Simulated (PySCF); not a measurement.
# NMR shielding calculation of C$_{2}$H$_{6}$AlN

- system: C$_{2}$H$_{6}$AlN, SMILES C#[C][AlH2-][NH3+]
- method: GIAO PBE0/pcSseg-1 NMR shielding, non-relativistic, gas phase (PySCF 2.14.0)

The geometry comes from this level: GFN2-xTB. Figures and captions count atoms from 1; the log counts them from 0 in places.

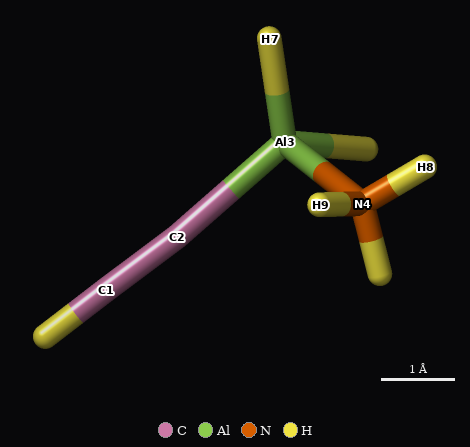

The structure (stick view, seen at a tilt; atoms are numbered from 1 in the order of the input). Sticks mark near contacts.

Input
```
{"job": {"kind": "nmr", "xc": "PBE0", "basis": "pcSseg-1"}, "charge": 0, "multiplicity": 1}
C      2.625651    -0.490210     0.150111
C      1.523256     0.014212     0.160341
Al    -0.159583     1.027194     0.231437
N     -1.404669    -0.531865    -0.276796
H      3.577503    -0.948565     0.135307
H     -0.800538     1.372004     1.618124
H     -0.532544     1.998655    -0.939282
H     -2.384221    -0.262709    -0.313540
H     -1.133777    -0.890589    -1.189422
H     -1.302196    -1.283472     0.401192
```

The first line tells a small driver script what to run in PySCF; the rest is the geometry in Å.

Machine: 1 CPU thread, shared host.

Launched with:
```bash
OMP_NUM_THREADS=1 python <driver script> task.json out
```

Log
```
coarse grid: 8584 points
cycle   1  E = -376.5898601303  dE =  9.290e-02  |g| = 4.296e-01  |ddm| = 2.734e+00
cycle   2  E = -376.5825179818  dE =  7.342e-03  |g| = 4.723e-01  |ddm| = 9.838e-01
cycle   3  E = -376.6347912037  dE = -5.227e-02  |g| = 1.679e-01  |ddm| = 4.580e-01
cycle   4  E = -376.6417733495  dE = -6.982e-03  |g| = 3.583e-02  |ddm| = 1.291e-01
cycle   5  E = -376.6421019611  dE = -3.286e-04  |g| = 7.856e-03  |ddm| = 3.379e-02
cycle   6  E = -376.6421142008  dE = -1.224e-05  |g| = 2.814e-03  |ddm| = 7.238e-03
cycle   7  E = -376.6421160099  dE = -1.809e-06  |g| = 3.803e-04  |ddm| = 2.427e-03
final grid: 77536 points
cycle   8  E = -376.6624874517  dE = -1.685e-05  |g| = 5.811e-03  |ddm| = 2.185e-02
cycle   9  E = -376.6624846385  dE =  2.813e-06  |g| = 7.024e-03  |ddm| = 9.382e-03
cycle  10  E = -376.6624950068  dE = -1.037e-05  |g| = 4.637e-04  |ddm| = 4.507e-03
cycle  11  E = -376.6624950529  dE = -4.614e-08  |g| = 1.845e-04  |ddm| = 5.429e-04
cycle  12  E = -376.6624950583  dE = -5.392e-09  |g| = 1.136e-04  |ddm| = 1.829e-04
cycle  13  E = -376.6624950614  dE = -3.112e-09  |g| = 2.303e-05  |ddm| = 8.817e-05
cycle  14  E = -376.6624950616  dE = -1.401e-10  |g| = 2.449e-06  |ddm| = 2.223e-05
```

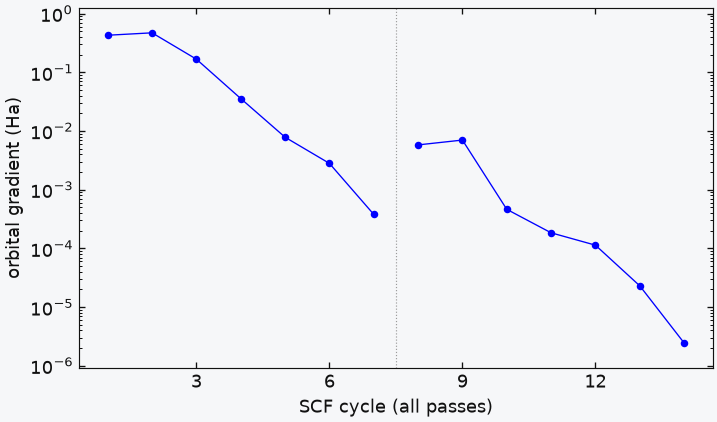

Convergence of the self-consistent field: orbital gradient against the SCF cycle. The dotted line marks the change from a coarse to the final integration grid. The first 7 cycles use a coarse grid, the final grid takes over at cycle 8, and the field converges after 14 cycles in all.

```
converged SCF energy = -376.6624950616

GIAO shielding tensors (ppm)
atom      isotropic    diamagn.    paramagn.     s11        s22        s33       span
  0 C       82.565     260.781    -178.216     -6.273     -5.055    259.022    265.296
  1 C       86.256     257.015    -170.759    -14.923    -12.764    286.455    301.379
  2 Al     441.938     794.975    -353.037    420.753    431.573    473.488     52.734
  3 N      233.504     316.285     -82.781    220.292    233.957    246.262     25.970
  4 H       30.056      33.169      -3.113     24.845     24.846     40.478     15.633
  5 H       27.661      29.084      -1.423     24.800     25.952     32.232      7.432
  6 H       27.657      29.074      -1.417     24.801     25.944     32.226      7.425
  7 H       29.811      28.685       1.126     24.250     24.640     40.543     16.293
  8 H       29.502      30.008      -0.506     23.832     25.886     38.788     14.955
  9 H       29.504      30.004      -0.500     23.838     25.872     38.803     14.965
```

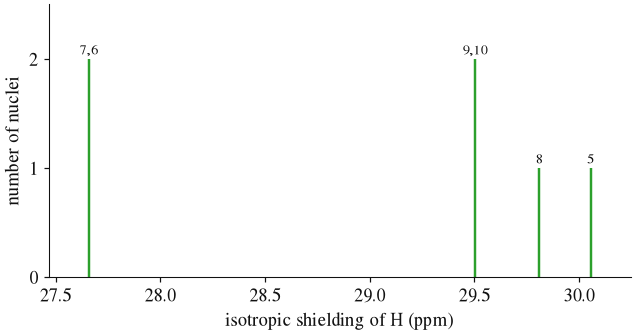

Isotropic shieldings of the hydrogen nuclei in this fixed geometry, labelled by atom number; shielding grows to the right, so chemical shift grows to the left. The least shielded is H7 (27.7 ppm), the most shielded H5 (30.1 ppm).

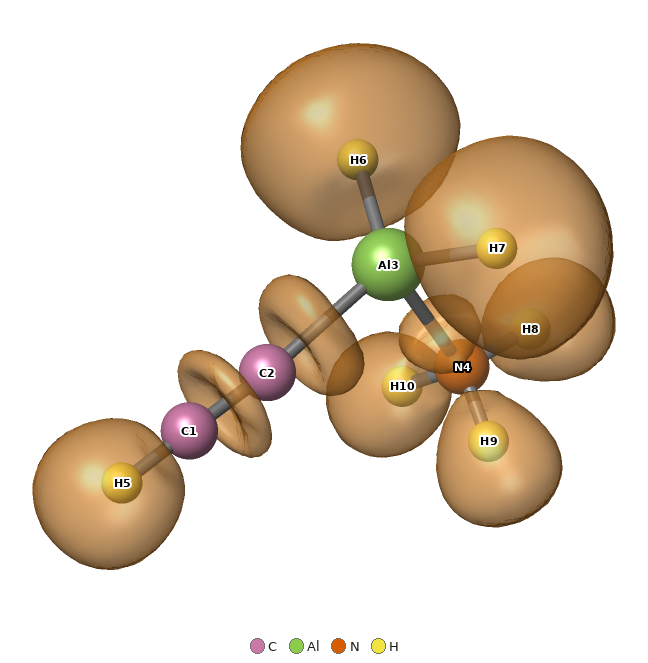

Isosurface of the electron localisation function at 0.85 (orange), seen at an oblique angle. Core shells and regions of very low density are left out. Values along the shortest contacts: C–C (1.21 Å): the ELF peaks at about 0.85 between the atoms; a multiple bond by its length, whose ELF region spreads away from the axis.

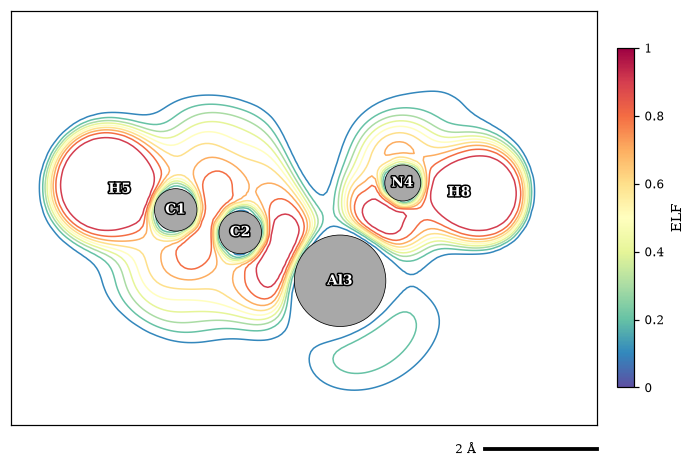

Electron localisation function on the plane of atoms Al3, N4 and H8. Grey discs, where drawn, cover atomic cores. The section cuts through C, Al, N and H sites. C–C (1.21 Å): the ELF peaks at about 0.85 between the atoms (a double or triple bond). C–Al (1.97 Å): the ELF peaks at about 1 between the atoms, which marks a shared but strongly polarised pair. Al–N (2.06 Å): the ELF peaks at about 0.95 in the valence shell of N, 0.7 Å from its nucleus, and is about 0.75 at the midpoint.

Key numbers

```json
{"quantity": "outcome", "value": "converged"}
{"quantity": "total energy", "value": "−376.662495 hartree"}
{"quantity": "HOMO", "value": "−7.23 eV"}
{"quantity": "LUMO", "value": "−0.24 eV"}
{"quantity": "dipole moment", "value": "5.10 D"}
{"quantity": "isotropic shielding, C", "value": "82.6 to 86.3 ppm"}
{"quantity": "isotropic shielding, Al", "value": "441.9 ppm"}
{"quantity": "isotropic shielding, N", "value": "233.5 ppm"}
{"quantity": "isotropic shielding, H", "value": "27.7 to 30.1 ppm"}
{"quantity": "wall time", "value": "9.9 s"}
{"quantity": "peak memory", "value": "0.46 GiB"}
```

Hardware used: one thread of Arm Neoverse V1. The machine was shared with other jobs.
